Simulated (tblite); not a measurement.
# C2H4BClO (SMILES ClBC1CO1) at IPEA1-xTB

What is the energy change on altering one bond length of C2H4BClO at IPEA1-xTB? The job is set up through a Python script.

The calculation is run with tblite 0.8.0.

29 further runs of the same task are left out: 29 set aside as unsound or not needed.

## Step 1: The molecule

C2H4BClO has 9 atoms, charge 0, and is taken as a singlet. As SMILES, `ClBC1CO1`. The coordinates come from a GFN2-xTB relaxation. This is one conformer, not always the lowest.

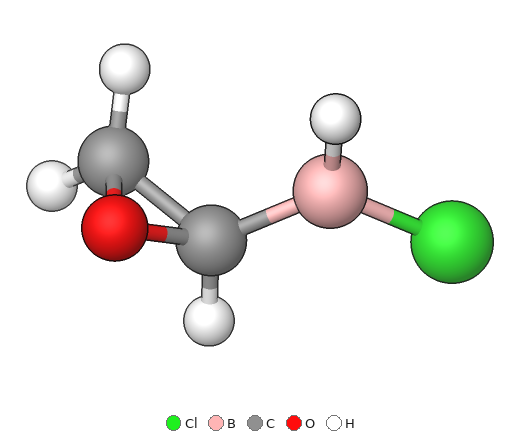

The structure, seen from a chosen angle (chlorine green, boron pink, carbon grey, oxygen red, hydrogen white).

## Step 2: Energy and forces at IPEA1-xTB

calc.py

```python
import json
import numpy as np
from tblite.interface import Calculator

symbols = ["Cl", "B", "C", "C", "O", "H", "H", "H", "H"]
numbers = np.array([17, 5, 6, 6, 8, 1, 1, 1, 1])
positions = np.array([  # bohr
    [-2.944458, 4.095131, 1.617322],
    [-1.310657, 1.371677, 1.830615],
    [0.643584, 0.702071, -0.285991],
    [0.721838, -1.880731, -1.379632],
    [2.567930, -1.072061, 0.272858],
    [-1.668175, 0.001965, 3.532219],
    [1.279382, 2.180782, -1.575257],
    [1.275017, -2.088809, -3.342661],
    [-0.564461, -3.310025, -0.669473],
])

calc = Calculator("IPEA1-xTB", numbers, positions, charge=0, uhf=0)
calc.set("accuracy", 0.1)
calc.add("spin-polarization", 1.0)
wfn = calc.singlepoint()

print(f"E(total): {wfn.get('energy') * 627.5095:.8f} kcal/mol")
eps = np.atleast_2d(wfn.get("orbital-energies")) * 27.211386
occ = np.atleast_2d(wfn.get("orbital-occupations"))
filled = occ.sum(axis=0) if eps.shape[0] == 1 else occ[0]
homo = np.nonzero(filled > 0.5)[0].max()
print("  MO   occupation   energy/eV")
for i in range(max(0, homo - 4), min(eps.shape[1], homo + 5)):
    print(f"{i + 1:4d} {filled[i]:10.4f} {eps[0, i]:12.4f}")
mu = wfn.get("dipole") * 2.541746
print(f"|mu|: {np.linalg.norm(mu):.4f} D, components " + " ".join(f"{c:.4f}" for c in mu))
q = wfn.get("charges")
g = wfn.get("gradient")
print("atom     charge      dE/dx        dE/dy        dE/dz   (Eh/bohr)")
for i, s in enumerate(symbols):
    print(f"{s:<2}{i + 1:<3} {q[i]:9.4f} {g[i, 0]:12.7f} {g[i, 1]:12.7f} {g[i, 2]:12.7f}")
print(f"gradient norm {np.linalg.norm(g):.6f} Eh/bohr")
out = {k: np.asarray(wfn.get(k)).tolist() for k in ("energy", "gradient", "charges", "dipole", "orbital-energies", "orbital-occupations")}
out.update(symbols=symbols, positions=(positions * 0.529177210903).tolist())
json.dump(out, open("results.json", "w"))
```

Started as:

```
$ python calc.py
```

Standard output:

```text
------------------------------------------------------------
  cycle        total energy    energy error   density error
------------------------------------------------------------
      1     -17.64727587526  -1.7837934E+01   3.4650867E-01
      2     -17.74943960599  -1.0216373E-01   2.1831026E-01
      3     -17.72630605230   2.3133554E-02   8.4410485E-02
      4     -17.76568639000  -3.9380338E-02   1.3804696E-02
      5     -17.76756689723  -1.8805072E-03   2.2141070E-03
      6     -17.76759250992  -2.5612690E-05   1.0358841E-03
      7     -17.76760192819  -9.4182647E-06   4.9307812E-04
      8     -17.76760235196  -4.2377786E-07   1.1453382E-04
      9     -17.76760238123  -2.9265230E-08   3.7339151E-05
     10     -17.76760239399  -1.2758701E-08   3.3168893E-06
     11     -17.76760239404  -5.3702820E-11   2.6652105E-07
------------------------------------------------------------

 total:                                   0.025 sec
E(total): -11149.33929448 kcal/mol
  MO   occupation   energy/eV
  10     1.0000     -14.7655
  11     1.0000     -14.6448
  12     1.0000     -13.6436
  13     1.0000     -13.3650
  14     1.0000     -12.3789
  15     0.0000      -7.7132
  16     0.0000      -5.9898
  17     0.0000      -5.5595
  18     0.0000      -2.8113
|mu|: 2.3626 D, components -0.5934 -1.1749 -1.9619
atom     charge      dE/dx        dE/dy        dE/dz   (Eh/bohr)
Cl1     -0.0404    0.0009816   -0.0030778    0.0009582
B 2      0.0110   -0.0053989    0.0010887    0.0100941
C 3      0.0374    0.0085959   -0.0178197   -0.0049053
C 4      0.0643    0.0063151    0.0135557    0.0090623
O 5     -0.2519   -0.0148830    0.0022241   -0.0096901
H 6     -0.0076    0.0027175    0.0052326   -0.0095704
H 7      0.0655   -0.0005551   -0.0010029    0.0021163
H 8      0.0626    0.0020071   -0.0006318    0.0000323
H 9      0.0592    0.0002198    0.0004312    0.0019026
gradient norm 0.036409 Eh/bohr
```

Run time: 0.37 s. Hardware: 1 thread of Intel Xeon at 2.50GHz (Skylake/Cascade Lake), shared host.

## Step 3: The distorted shape, same level

job.py

```python
import json
import numpy as np
from tblite.interface import Calculator
from tblite.interface import symbols_to_numbers

geometry = """
Cl    -1.602056     2.183569     1.011690
B     -0.737486     0.742379     1.124560
C      0.296654     0.388039     0.004500
C      0.338064    -0.978721    -0.574230
O      1.314974    -0.550791     0.300230
H     -0.926676     0.017559     2.025010
H      0.633104     1.170539    -0.677750
H      0.674710    -1.105350    -1.768860
H     -0.342616    -1.735071    -0.198430
"""
lines = [l.split() for l in geometry.strip().splitlines()]
symbols = [l[0] for l in lines]
numbers = np.array(symbols_to_numbers(symbols))
positions = np.array([l[1:4] for l in lines], float) / 0.5291772

xtb = Calculator("IPEA1-xTB", numbers, positions, charge=0, uhf=0)
xtb.set("verbosity", 0)
xtb.set("accuracy", 0.1)
xtb.add("spin-polarization", 1.0)
sp = xtb.singlepoint()

print(f"total energy: {sp.get('energy') * 627.5095:.8f} kcal/mol")
eps = np.atleast_2d(sp.get("orbital-energies")) * 27.211386
occ = np.atleast_2d(sp.get("orbital-occupations"))
filled = occ.sum(axis=0) if eps.shape[0] == 1 else occ[0]
homo = np.nonzero(filled > 0.5)[0].max()
print(f"HOMO {eps[0, homo]:.4f} eV")
if homo + 1 < eps.shape[1]:
    print(f"LUMO {eps[0, homo + 1]:.4f} eV, gap {eps[0, homo + 1] - eps[0, homo]:.4f} eV")
mu = sp.get("dipole") * 2.541746
print(f"dipole: {np.linalg.norm(mu):.4f} D, components " + " ".join(f"{c:.4f}" for c in mu))
q = sp.get("charges")
g = sp.get("gradient")
print("atom     charge      dE/dx        dE/dy        dE/dz   (Eh/bohr)")
for i, s in enumerate(symbols):
    print(f"{s:<2}{i + 1:<3} {q[i]:9.4f} {g[i, 0]:12.7f} {g[i, 1]:12.7f} {g[i, 2]:12.7f}")
print(f"gradient norm {np.linalg.norm(g):.6f} Eh/bohr")
out = {k: np.asarray(sp.get(k)).tolist() for k in ("energy", "gradient", "charges", "dipole", "orbital-energies", "orbital-occupations")}
out.update(symbols=symbols, positions=(positions * 0.529177210903).tolist())
json.dump(out, open("results.json", "w"))
```

Started as:

```
$ python job.py
```

Standard output:

```text
total energy: -11139.19052485 kcal/mol
HOMO -12.3872 eV
LUMO -7.7398 eV, gap 4.6474 eV
dipole: 2.2073 D, components -0.6111 -1.1286 -1.7959
atom     charge      dE/dx        dE/dy        dE/dz   (Eh/bohr)
Cl1     -0.0396    0.0008761   -0.0029084    0.0009554
B 2      0.0115   -0.0049258    0.0007981    0.0099176
C 3      0.0378    0.0086255   -0.0172076   -0.0011806
C 4      0.0685   -0.0191035    0.0187072    0.0809690
O 5     -0.2492   -0.0115271    0.0061827   -0.0027302
H 6     -0.0072    0.0027767    0.0052300   -0.0095556
H 7      0.0637   -0.0005015   -0.0010798    0.0019345
H 8      0.0541    0.0259067   -0.0098845   -0.0872173
H 9      0.0605   -0.0021271    0.0001624    0.0069071
gradient norm 0.128508 Eh/bohr
```

Run time: 0.33 s. Hardware: 1 thread of Intel Xeon at 2.50GHz (Skylake/Cascade Lake), shared host.

## Step 4: Outcome

Level: IPEA1-xTB.

| quantity | value |
| --- | --- |
| first shape: total energy | -17.76760 Eh |
| first shape: dipole moment | 2.36 D |
| first shape: HOMO energy | -12.38 eV |
| first shape: LUMO energy | -7.71 eV |
| first shape: HOMO–LUMO gap | 4.67 eV |
| first shape: largest force on an atom | 1.048 eV/Å |
| distorted shape: total energy | -17.75143 Eh |
| distorted shape: dipole moment | 2.21 D |
| distorted shape: HOMO energy | -12.39 eV |
| distorted shape: LUMO energy | -7.74 eV |
| distorted shape: HOMO–LUMO gap | 4.65 eV |
| distorted shape: largest force on an atom | 4.706 eV/Å |
| energy change with the C4–H8 bond stretched from 1.085 to 1.248 Å | 0.440 eV |

What this shows: With the C4–H8 bond stretched from 1.085 to 1.248 Å the energy rises by 0.44 eV (10.1 kcal/mol). The first shape isn't relaxed at this level, so the change isn't measured from a minimum. The largest force (first shape) is 1.05 eV/Å: the shape isn't a stationary point for this species at this level. Mulliken charges (distorted shape) run from -0.25 on O5 to +0.07 on C4.
